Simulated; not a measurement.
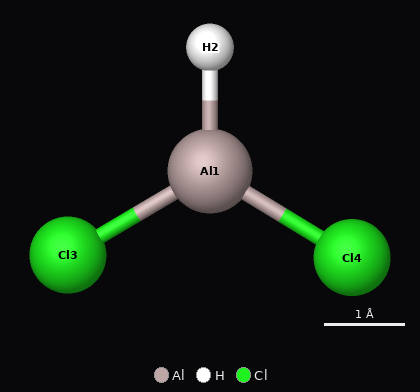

Figure 1. The input geometry (ball-and-stick view, seen on its broad side; atoms are numbered from 1 in the order of the input). Sticks mark near contacts. Bond lengths as drawn: Al–Cl 2.10 Å and Al–H 1.56 Å.

## Molecular dynamics of AlHCl₂ (part 1 of 3)

- system: AlHCl₂
- method: RKS B3LYP-D4/def2-SVP

It belongs to a series of runs on one base structure; here: dynamics from the start. Figures and captions count atoms from 1; the log counts them from 0 in places.

### The input
```yaml
crystal:
  periodic: [false, false, false]
  atoms:
    - { symbol: Al, position_ang: [0.0, 0.0, -0.019115] }
    - { symbol: H, position_ang: [0.0, 0.0, 1.543836] }
    - { symbol: Cl, position_ang: [1.79985, 0.0, -1.097361] }
    - { symbol: Cl, position_ang: [-1.79985, 0.0, -1.097361] }
basis:
  gaussian: { orbitals: def2-SVP }
hamiltonian:
  xc: b3lyp
  dispersion: d4
md:
  timestep: 0.25
  n_steps: 250
  ensemble: nvt_nose_hoover
  temperature: 300.0
  initial_velocities: maxwell_boltzmann
  seed: 645157
```

Machine: 1 thread of Arm Neoverse V2, 24 GiB of memory available, shared host.

Launch command:
```bash
dft run input.yaml --threads 1 --pin off --max-ram 2048MiB --backend cpu --events-out ev --progress --plain --runs-dir out
```

### Output
```
Engine: dft, aarch64-unknown-linux-gnu
Functional definition: B3LYP
  parameter a0 = 0.2
  parameter ax = 0.72
  parameter ac = 0.81
  exchange = (1 - a0 - ax)*slater_x + ax*b88_x + a0*exact_x
  correlation = (1 - ac)*vwn_rpa_c + ac*lyp_c
567 factors; integrals over basis functions are off by at most 2.2e-4 eV
mean field evaluation 1: about -31652.7248 eV, gradient 1.7e1 eV
mean field evaluation 2: about -31652.7419 eV, gradient 1.7e1 eV
mean field evaluation 4: about -31653.5288 eV, gradient 2.9e-1 eV
mean field evaluation 8: about -31653.5299 eV, gradient 5.6e-3 eV
mean field -31653.52992646 eV, -1163.2457692643 hartree, gradient 2.2e-5 eV, S^2 0.000000; 0 other end points of the search recorded, 0 dependent functions left out
the calculation of the forces begins
reference -31653.53014343 eV, -1163.2457772375 hartree; 24, 24 occupied and 35, 35 virtual orbitals, 567 factors
md step     0: t =     0.00 fs  T =   300.0 K  F+E_penalty+E_count = -31653.67741054 eV  E_kin = 0.077556 eV  conserved = -31653.59985454 eV  (23 SCF iters)
these checks for a lower state are left out or cut short: starts, cluster_reference, orbital_swaps, neighbouring_geometries, increment
567 factors; integrals over basis functions are off by at most 2.2e-4 eV
mean field evaluation 16: about -31653.5298 eV, gradient 1.5e-1 eV
mean field -31653.52983112 eV, -1163.2457657606 hartree, gradient 7.4e-5 eV, S^2 0.000000; 0 other end points of the search recorded, 0 dependent functions left out
the calculation of the forces begins
reference -31653.53004817 eV, -1163.2457737370 hartree; 24, 24 occupied and 35, 35 virtual orbitals, 567 factors
md step     1: t =     0.25 fs  T =   299.5 K  F+E_penalty+E_count = -31653.67727996 eV  E_kin = 0.077425 eV  conserved = -31653.59985459 eV  (17 SCF iters)
[... from here on the SCF iterations and repeated set-up lines of each step are left out, up to the last step ...]
md step     2: t =     0.50 fs  T =   297.9 K  F+E_penalty+E_count = -31653.67687317 eV  E_kin = 0.077019 eV  conserved = -31653.59985430 eV  (17 SCF iters)
md step     3: t =     0.75 fs  T =   295.3 K  F+E_penalty+E_count = -31653.67619747 eV  E_kin = 0.076344 eV  conserved = -31653.59985349 eV  (17 SCF iters)
md step     4: t =     1.00 fs  T =   291.7 K  F+E_penalty+E_count = -31653.67526716 eV  E_kin = 0.075415 eV  conserved = -31653.59985231 eV  (17 SCF iters)
md step     5: t =     1.25 fs  T =   287.2 K  F+E_penalty+E_count = -31653.67410248 eV  E_kin = 0.074252 eV  conserved = -31653.59985079 eV  (17 SCF iters)
md step     6: t =     1.50 fs  T =   281.9 K  F+E_penalty+E_count = -31653.67272889 eV  E_kin = 0.072880 eV  conserved = -31653.59984900 eV  (17 SCF iters)
md step     7: t =     1.75 fs  T =   275.9 K  F+E_penalty+E_count = -31653.67117615 eV  E_kin = 0.071329 eV  conserved = -31653.59984701 eV  (17 SCF iters)
md step     8: t =     2.00 fs  T =   269.4 K  F+E_penalty+E_count = -31653.66947725 eV  E_kin = 0.069633 eV  conserved = -31653.59984485 eV  (17 SCF iters)
md step     9: t =     2.25 fs  T =   262.4 K  F+E_penalty+E_count = -31653.66766745 eV  E_kin = 0.067826 eV  conserved = -31653.59984265 eV  (17 SCF iters)
md step    10: t =     2.50 fs  T =   255.1 K  F+E_penalty+E_count = -31653.66578304 eV  E_kin = 0.065944 eV  conserved = -31653.59984042 eV  (17 SCF iters)
md step    11: t =     2.75 fs  T =   247.7 K  F+E_penalty+E_count = -31653.66386045 eV  E_kin = 0.064024 eV  conserved = -31653.59983826 eV  (18 SCF iters)
md step    12: t =     3.00 fs  T =   240.2 K  F+E_penalty+E_count = -31653.66193512 eV  E_kin = 0.062101 eV  conserved = -31653.59983621 eV  (18 SCF iters)
md step    13: t =     3.25 fs  T =   232.9 K  F+E_penalty+E_count = -31653.66004063 eV  E_kin = 0.060209 eV  conserved = -31653.59983433 eV  (17 SCF iters)
md step    14: t =     3.50 fs  T =   225.8 K  F+E_penalty+E_count = -31653.65820787 eV  E_kin = 0.058379 eV  conserved = -31653.59983266 eV  (17 SCF iters)
md step    15: t =     3.75 fs  T =   219.1 K  F+E_penalty+E_count = -31653.65646423 eV  E_kin = 0.056638 eV  conserved = -31653.59983123 eV  (17 SCF iters)
md step    16: t =     4.00 fs  T =   212.8 K  F+E_penalty+E_count = -31653.65483301 eV  E_kin = 0.055009 eV  conserved = -31653.59983009 eV  (17 SCF iters)
md step    17: t =     4.25 fs  T =   207.0 K  F+E_penalty+E_count = -31653.65333290 eV  E_kin = 0.053511 eV  conserved = -31653.59982926 eV  (16 SCF iters)
md step    18: t =     4.50 fs  T =   201.8 K  F+E_penalty+E_count = -31653.65197755 eV  E_kin = 0.052158 eV  conserved = -31653.59982875 eV  (16 SCF iters)
md step    19: t =     4.75 fs  T =   197.1 K  F+E_penalty+E_count = -31653.65077532 eV  E_kin = 0.050958 eV  conserved = -31653.59982857 eV  (17 SCF iters)
md step    20: t =     5.00 fs  T =   193.1 K  F+E_penalty+E_count = -31653.64972914 eV  E_kin = 0.049913 eV  conserved = -31653.59982873 eV  (17 SCF iters)
md step    21: t =     5.25 fs  T =   189.6 K  F+E_penalty+E_count = -31653.64883646 eV  E_kin = 0.049022 eV  conserved = -31653.59982922 eV  (18 SCF iters)
md step    22: t =     5.50 fs  T =   186.7 K  F+E_penalty+E_count = -31653.64808938 eV  E_kin = 0.048276 eV  conserved = -31653.59983002 eV  (17 SCF iters)
md step    23: t =     5.75 fs  T =   184.4 K  F+E_penalty+E_count = -31653.64747485 eV  E_kin = 0.047663 eV  conserved = -31653.59983112 eV  (17 SCF iters)
md step    24: t =     6.00 fs  T =   182.4 K  F+E_penalty+E_count = -31653.64697510 eV  E_kin = 0.047165 eV  conserved = -31653.59983248 eV  (17 SCF iters)
md step    25: t =     6.25 fs  T =   180.9 K  F+E_penalty+E_count = -31653.64656805 eV  E_kin = 0.046759 eV  conserved = -31653.59983407 eV  (18 SCF iters)
md step    26: t =     6.50 fs  T =   179.6 K  F+E_penalty+E_count = -31653.64622795 eV  E_kin = 0.046420 eV  conserved = -31653.59983585 eV  (24 SCF iters)
md step    27: t =     6.75 fs  T =   178.4 K  F+E_penalty+E_count = -31653.64592614 eV  E_kin = 0.046120 eV  conserved = -31653.59983776 eV  (17 SCF iters)
md step    28: t =     7.00 fs  T =   177.3 K  F+E_penalty+E_count = -31653.64563180 eV  E_kin = 0.045827 eV  conserved = -31653.59983975 eV  (18 SCF iters)
md step    29: t =     7.25 fs  T =   176.0 K  F+E_penalty+E_count = -31653.64531295 eV  E_kin = 0.045510 eV  conserved = -31653.59984175 eV  (17 SCF iters)
md step    30: t =     7.50 fs  T =   174.6 K  F+E_penalty+E_count = -31653.64493743 eV  E_kin = 0.045136 eV  conserved = -31653.59984370 eV  (17 SCF iters)
md step    31: t =     7.75 fs  T =   172.8 K  F+E_penalty+E_count = -31653.64447411 eV  E_kin = 0.044675 eV  conserved = -31653.59984568 eV  (17 SCF iters)
md step    32: t =     8.00 fs  T =   170.6 K  F+E_penalty+E_count = -31653.64389342 eV  E_kin = 0.044097 eV  conserved = -31653.59984732 eV  (17 SCF iters)
md step    33: t =     8.25 fs  T =   167.8 K  F+E_penalty+E_count = -31653.64316933 eV  E_kin = 0.043376 eV  conserved = -31653.59984872 eV  (17 SCF iters)
md step    34: t =     8.50 fs  T =   164.4 K  F+E_penalty+E_count = -31653.64227983 eV  E_kin = 0.042490 eV  conserved = -31653.59984979 eV  (17 SCF iters)
md step    35: t =     8.75 fs  T =   160.2 K  F+E_penalty+E_count = -31653.64120812 eV  E_kin = 0.041423 eV  conserved = -31653.59985048 eV  (17 SCF iters)
md step    36: t =     9.00 fs  T =   155.4 K  F+E_penalty+E_count = -31653.63994339 eV  E_kin = 0.040162 eV  conserved = -31653.59985065 eV  (18 SCF iters)
md step    37: t =     9.25 fs  T =   149.7 K  F+E_penalty+E_count = -31653.63848192 eV  E_kin = 0.038706 eV  conserved = -31653.59985047 eV  (17 SCF iters)
md step    38: t =     9.50 fs  T =   143.3 K  F+E_penalty+E_count = -31653.63682728 eV  E_kin = 0.037057 eV  conserved = -31653.59985001 eV  (17 SCF iters)
md step    39: t =     9.75 fs  T =   136.3 K  F+E_penalty+E_count = -31653.63499017 eV  E_kin = 0.035226 eV  conserved = -31653.59984888 eV  (17 SCF iters)
md step    40: t =    10.00 fs  T =   128.5 K  F+E_penalty+E_count = -31653.63298947 eV  E_kin = 0.033232 eV  conserved = -31653.59984727 eV  (17 SCF iters)
md step    41: t =    10.25 fs  T =   120.3 K  F+E_penalty+E_count = -31653.63085129 eV  E_kin = 0.031101 eV  conserved = -31653.59984523 eV  (17 SCF iters)
md step    42: t =    10.50 fs  T =   111.7 K  F+E_penalty+E_count = -31653.62860839 eV  E_kin = 0.028865 eV  conserved = -31653.59984283 eV  (17 SCF iters)
md step    43: t =    10.75 fs  T =   102.8 K  F+E_penalty+E_count = -31653.62629934 eV  E_kin = 0.026563 eV  conserved = -31653.59984014 eV  (17 SCF iters)
md step    44: t =    11.00 fs  T =    93.8 K  F+E_penalty+E_count = -31653.62396719 eV  E_kin = 0.024238 eV  conserved = -31653.59983725 eV  (17 SCF iters)
md step    45: t =    11.25 fs  T =    84.9 K  F+E_penalty+E_count = -31653.62165803 eV  E_kin = 0.021936 eV  conserved = -31653.59983429 eV  (17 SCF iters)
md step    46: t =    11.50 fs  T =    76.2 K  F+E_penalty+E_count = -31653.61941920 eV  E_kin = 0.019705 eV  conserved = -31653.59983135 eV  (17 SCF iters)
md step    47: t =    11.75 fs  T =    68.0 K  F+E_penalty+E_count = -31653.61729750 eV  E_kin = 0.017589 eV  conserved = -31653.59982857 eV  (17 SCF iters)
md step    48: t =    12.00 fs  T =    60.5 K  F+E_penalty+E_count = -31653.61533725 eV  E_kin = 0.015635 eV  conserved = -31653.59982605 eV  (16 SCF iters)
md step    49: t =    12.25 fs  T =    53.7 K  F+E_penalty+E_count = -31653.61357843 eV  E_kin = 0.013882 eV  conserved = -31653.59982392 eV  (16 SCF iters)
md step    50: t =    12.50 fs  T =    47.8 K  F+E_penalty+E_count = -31653.61205500 eV  E_kin = 0.012363 eV  conserved = -31653.59982226 eV  (16 SCF iters)
md step    51: t =    12.75 fs  T =    43.0 K  F+E_penalty+E_count = -31653.61079343 eV  E_kin = 0.011106 eV  conserved = -31653.59982114 eV  (16 SCF iters)
md step    52: t =    13.00 fs  T =    39.2 K  F+E_penalty+E_count = -31653.60981155 eV  E_kin = 0.010127 eV  conserved = -31653.59982061 eV  (16 SCF iters)
md step    53: t =    13.25 fs  T =    36.5 K  F+E_penalty+E_count = -31653.60911780 eV  E_kin = 0.009436 eV  conserved = -31653.59982069 eV  (16 SCF iters)
md step    54: t =    13.50 fs  T =    34.9 K  F+E_penalty+E_count = -31653.60871094 eV  E_kin = 0.009031 eV  conserved = -31653.59982137 eV  (16 SCF iters)
md step    55: t =    13.75 fs  T =    34.4 K  F+E_penalty+E_count = -31653.60858020 eV  E_kin = 0.008901 eV  conserved = -31653.59982262 eV  (23 SCF iters)
md step    56: t =    14.00 fs  T =    34.9 K  F+E_penalty+E_count = -31653.60870584 eV  E_kin = 0.009028 eV  conserved = -31653.59982436 eV  (16 SCF iters)
md step    57: t =    14.25 fs  T =    36.3 K  F+E_penalty+E_count = -31653.60906018 eV  E_kin = 0.009383 eV  conserved = -31653.59982651 eV  (16 SCF iters)
md step    58: t =    14.50 fs  T =    38.4 K  F+E_penalty+E_count = -31653.60960895 eV  E_kin = 0.009932 eV  conserved = -31653.59982898 eV  (17 SCF iters)
md step    59: t =    14.75 fs  T =    41.1 K  F+E_penalty+E_count = -31653.61031285 eV  E_kin = 0.010637 eV  conserved = -31653.59983163 eV  (17 SCF iters)
md step    60: t =    15.00 fs  T =    44.3 K  F+E_penalty+E_count = -31653.61112944 eV  E_kin = 0.011455 eV  conserved = -31653.59983436 eV  (17 SCF iters)
md step    61: t =    15.25 fs  T =    47.7 K  F+E_penalty+E_count = -31653.61201491 eV  E_kin = 0.012342 eV  conserved = -31653.59983706 eV  (17 SCF iters)
md step    62: t =    15.50 fs  T =    51.3 K  F+E_penalty+E_count = -31653.61292600 eV  E_kin = 0.013255 eV  conserved = -31653.59983960 eV  (17 SCF iters)
md step    63: t =    15.75 fs  T =    54.7 K  F+E_penalty+E_count = -31653.61382172 eV  E_kin = 0.014153 eV  conserved = -31653.59984189 eV  (17 SCF iters)
md step    64: t =    16.00 fs  T =    58.0 K  F+E_penalty+E_count = -31653.61466490 eV  E_kin = 0.015000 eV  conserved = -31653.59984386 eV  (17 SCF iters)
md step    65: t =    16.25 fs  T =    61.0 K  F+E_penalty+E_count = -31653.61542352 eV  E_kin = 0.015763 eV  conserved = -31653.59984543 eV  (17 SCF iters)
md step    66: t =    16.50 fs  T =    63.5 K  F+E_penalty+E_count = -31653.61607175 eV  E_kin = 0.016417 eV  conserved = -31653.59984657 eV  (17 SCF iters)
md step    67: t =    16.75 fs  T =    65.5 K  F+E_penalty+E_count = -31653.61659040 eV  E_kin = 0.016942 eV  conserved = -31653.59984703 eV  (17 SCF iters)
md step    68: t =    17.00 fs  T =    67.0 K  F+E_penalty+E_count = -31653.61696822 eV  E_kin = 0.017327 eV  conserved = -31653.59984724 eV  (17 SCF iters)
md step    69: t =    17.25 fs  T =    68.0 K  F+E_penalty+E_count = -31653.61720066 eV  E_kin = 0.017567 eV  conserved = -31653.59984701 eV  (17 SCF iters)
md step    70: t =    17.50 fs  T =    68.3 K  F+E_penalty+E_count = -31653.61729064 eV  E_kin = 0.017666 eV  conserved = -31653.59984644 eV  (17 SCF iters)
md step    71: t =    17.75 fs  T =    68.2 K  F+E_penalty+E_count = -31653.61724753 eV  E_kin = 0.017632 eV  conserved = -31653.59984541 eV  (17 SCF iters)
md step    72: t =    18.00 fs  T =    67.6 K  F+E_penalty+E_count = -31653.61708701 eV  E_kin = 0.017481 eV  conserved = -31653.59984406 eV  (17 SCF iters)
md step    73: t =    18.25 fs  T =    66.7 K  F+E_penalty+E_count = -31653.61682973 eV  E_kin = 0.017233 eV  conserved = -31653.59984230 eV  (17 SCF iters)
md step    74: t =    18.50 fs  T =    65.4 K  F+E_penalty+E_count = -31653.61650101 eV  E_kin = 0.016915 eV  conserved = -31653.59984047 eV  (17 SCF iters)
md step    75: t =    18.75 fs  T =    64.0 K  F+E_penalty+E_count = -31653.61612901 eV  E_kin = 0.016553 eV  conserved = -31653.59983854 eV  (17 SCF iters)
md step    76: t =    19.00 fs  T =    62.6 K  F+E_penalty+E_count = -31653.61574407 eV  E_kin = 0.016178 eV  conserved = -31653.59983655 eV  (17 SCF iters)
md step    77: t =    19.25 fs  T =    61.2 K  F+E_penalty+E_count = -31653.61537765 eV  E_kin = 0.015822 eV  conserved = -31653.59983456 eV  (17 SCF iters)
md step    78: t =    19.50 fs  T =    60.0 K  F+E_penalty+E_count = -31653.61506116 eV  E_kin = 0.015516 eV  conserved = -31653.59983264 eV  (17 SCF iters)
md step    79: t =    19.75 fs  T =    59.1 K  F+E_penalty+E_count = -31653.61482504 eV  E_kin = 0.015290 eV  conserved = -31653.59983086 eV  (18 SCF iters)
md step    80: t =    20.00 fs  T =    58.7 K  F+E_penalty+E_count = -31653.61469775 eV  E_kin = 0.015172 eV  conserved = -31653.59982925 eV  (17 SCF iters)
md step    81: t =    20.25 fs  T =    58.8 K  F+E_penalty+E_count = -31653.61470501 eV  E_kin = 0.015189 eV  conserved = -31653.59982786 eV  (17 SCF iters)
md step    82: t =    20.50 fs  T =    59.4 K  F+E_penalty+E_count = -31653.61486904 eV  E_kin = 0.015363 eV  conserved = -31653.59982674 eV  (17 SCF iters)
md step    83: t =    20.75 fs  T =    60.8 K  F+E_penalty+E_count = -31653.61520790 eV  E_kin = 0.015712 eV  conserved = -31653.59982590 eV  (23 SCF iters)
md step    84: t =    21.00 fs  T =    62.9 K  F+E_penalty+E_count = -31653.61573509 eV  E_kin = 0.016249 eV  conserved = -31653.59982539 eV  (17 SCF iters)
md step    85: t =    21.25 fs  T =    65.7 K  F+E_penalty+E_count = -31653.61645906 eV  E_kin = 0.016983 eV  conserved = -31653.59982519 eV  (17 SCF iters)
md step    86: t =    21.50 fs  T =    69.3 K  F+E_penalty+E_count = -31653.61738307 eV  E_kin = 0.017918 eV  conserved = -31653.59982533 eV  (16 SCF iters)
md step    87: t =    21.75 fs  T =    73.7 K  F+E_penalty+E_count = -31653.61850501 eV  E_kin = 0.019050 eV  conserved = -31653.59982580 eV  (16 SCF iters)
md step    88: t =    22.00 fs  T =    78.8 K  F+E_penalty+E_count = -31653.61981741 eV  E_kin = 0.020374 eV  conserved = -31653.59982659 eV  (17 SCF iters)
md step    89: t =    22.25 fs  T =    84.6 K  F+E_penalty+E_count = -31653.62130761 eV  E_kin = 0.021877 eV  conserved = -31653.59982769 eV  (16 SCF iters)
md step    90: t =    22.50 fs  T =    91.1 K  F+E_penalty+E_count = -31653.62295798 eV  E_kin = 0.023541 eV  conserved = -31653.59982908 eV  (18 SCF iters)
md step    91: t =    22.75 fs  T =    98.0 K  F+E_penalty+E_count = -31653.62474635 eV  E_kin = 0.025343 eV  conserved = -31653.59983071 eV  (17 SCF iters)
md step    92: t =    23.00 fs  T =   105.4 K  F+E_penalty+E_count = -31653.62664650 eV  E_kin = 0.027259 eV  conserved = -31653.59983256 eV  (17 SCF iters)
md step    93: t =    23.25 fs  T =   113.2 K  F+E_penalty+E_count = -31653.62862880 eV  E_kin = 0.029258 eV  conserved = -31653.59983458 eV  (17 SCF iters)
md step    94: t =    23.50 fs  T =   121.1 K  F+E_penalty+E_count = -31653.63066092 eV  E_kin = 0.031309 eV  conserved = -31653.59983672 eV  (17 SCF iters)
md step    95: t =    23.75 fs  T =   129.1 K  F+E_penalty+E_count = -31653.63270874 eV  E_kin = 0.033377 eV  conserved = -31653.59983891 eV  (18 SCF iters)
md step    96: t =    24.00 fs  T =   137.0 K  F+E_penalty+E_count = -31653.63473718 eV  E_kin = 0.035427 eV  conserved = -31653.59984109 eV  (18 SCF iters)
md step    97: t =    24.25 fs  T =   144.8 K  F+E_penalty+E_count = -31653.63671131 eV  E_kin = 0.037425 eV  conserved = -31653.59984321 eV  (17 SCF iters)
md step    98: t =    24.50 fs  T =   152.2 K  F+E_penalty+E_count = -31653.63859731 eV  E_kin = 0.039336 eV  conserved = -31653.59984519 eV  (17 SCF iters)
md step    99: t =    24.75 fs  T =   159.1 K  F+E_penalty+E_count = -31653.64036357 eV  E_kin = 0.041129 eV  conserved = -31653.59984697 eV  (17 SCF iters)
md step   100: t =    25.00 fs  T =   165.5 K  F+E_penalty+E_count = -31653.64198177 eV  E_kin = 0.042776 eV  conserved = -31653.59984848 eV  (18 SCF iters)
md step   101: t =    25.25 fs  T =   171.2 K  F+E_penalty+E_count = -31653.64342786 eV  E_kin = 0.044253 eV  conserved = -31653.59984966 eV  (18 SCF iters)
md step   102: t =    25.50 fs  T =   176.2 K  F+E_penalty+E_count = -31653.64468292 eV  E_kin = 0.045540 eV  conserved = -31653.59985038 eV  (17 SCF iters)
md step   103: t =    25.75 fs  T =   180.4 K  F+E_penalty+E_count = -31653.64573432 eV  E_kin = 0.046625 eV  conserved = -31653.59985077 eV  (17 SCF iters)
md step   104: t =    26.00 fs  T =   183.7 K  F+E_penalty+E_count = -31653.64657594 eV  E_kin = 0.047502 eV  conserved = -31653.59985084 eV  (18 SCF iters)
md step   105: t =    26.25 fs  T =   186.3 K  F+E_penalty+E_count = -31653.64720863 eV  E_kin = 0.048171 eV  conserved = -31653.59985053 eV  (18 SCF iters)
md step   106: t =    26.50 fs  T =   188.1 K  F+E_penalty+E_count = -31653.64764022 eV  E_kin = 0.048640 eV  conserved = -31653.59984957 eV  (18 SCF iters)
md step   107: t =    26.75 fs  T =   189.2 K  F+E_penalty+E_count = -31653.64788615 eV  E_kin = 0.048925 eV  conserved = -31653.59984819 eV  (18 SCF iters)
md step   108: t =    27.00 fs  T =   189.7 K  F+E_penalty+E_count = -31653.64796836 eV  E_kin = 0.049046 eV  conserved = -31653.59984643 eV  (17 SCF iters)
md step   109: t =    27.25 fs  T =   189.7 K  F+E_penalty+E_count = -31653.64791473 eV  E_kin = 0.049032 eV  conserved = -31653.59984435 eV  (17 SCF iters)
md step   110: t =    27.50 fs  T =   189.2 K  F+E_penalty+E_count = -31653.64775817 eV  E_kin = 0.048916 eV  conserved = -31653.59984202 eV  (23 SCF iters)
md step   111: t =    27.75 fs  T =   188.5 K  F+E_penalty+E_count = -31653.64753523 eV  E_kin = 0.048734 eV  conserved = -31653.59983956 eV  (17 SCF iters)
md step   112: t =    28.00 fs  T =   187.7 K  F+E_penalty+E_count = -31653.64728467 eV  E_kin = 0.048524 eV  conserved = -31653.59983706 eV  (17 SCF iters)
md step   113: t =    28.25 fs  T =   186.9 K  F+E_penalty+E_count = -31653.64704574 eV  E_kin = 0.048326 eV  conserved = -31653.59983465 eV  (17 SCF iters)
md step   114: t =    28.50 fs  T =   186.4 K  F+E_penalty+E_count = -31653.64685644 eV  E_kin = 0.048178 eV  conserved = -31653.59983242 eV  (17 SCF iters)
md step   115: t =    28.75 fs  T =   186.1 K  F+E_penalty+E_count = -31653.64675179 eV  E_kin = 0.048113 eV  conserved = -31653.59983049 eV  (17 SCF iters)
md step   116: t =    29.00 fs  T =   186.3 K  F+E_penalty+E_count = -31653.64676215 eV  E_kin = 0.048164 eV  conserved = -31653.59982895 eV  (17 SCF iters)
md step   117: t =    29.25 fs  T =   187.0 K  F+E_penalty+E_count = -31653.64691175 eV  E_kin = 0.048354 eV  conserved = -31653.59982788 eV  (17 SCF iters)
md step   118: t =    29.50 fs  T =   188.4 K  F+E_penalty+E_count = -31653.64721753 eV  E_kin = 0.048700 eV  conserved = -31653.59982733 eV  (16 SCF iters)
md step   119: t =    29.75 fs  T =   190.4 K  F+E_penalty+E_count = -31653.64768822 eV  E_kin = 0.049211 eV  conserved = -31653.59982734 eV  (16 SCF iters)
md step   120: t =    30.00 fs  T =   193.0 K  F+E_penalty+E_count = -31653.64832396 eV  E_kin = 0.049888 eV  conserved = -31653.59982790 eV  (17 SCF iters)
md step   121: t =    30.25 fs  T =   196.2 K  F+E_penalty+E_count = -31653.64911621 eV  E_kin = 0.050721 eV  conserved = -31653.59982898 eV  (17 SCF iters)
md step   122: t =    30.50 fs  T =   200.0 K  F+E_penalty+E_count = -31653.65004815 eV  E_kin = 0.051694 eV  conserved = -31653.59983055 eV  (18 SCF iters)
```

Timing: the B3LYP-D4/def2-SVP dynamics run behind this (4 atoms in its input) needed 4.2 min (wall time) on one thread of Arm Neoverse V2. The machine was shared, so the time is rough. The program was a development build.
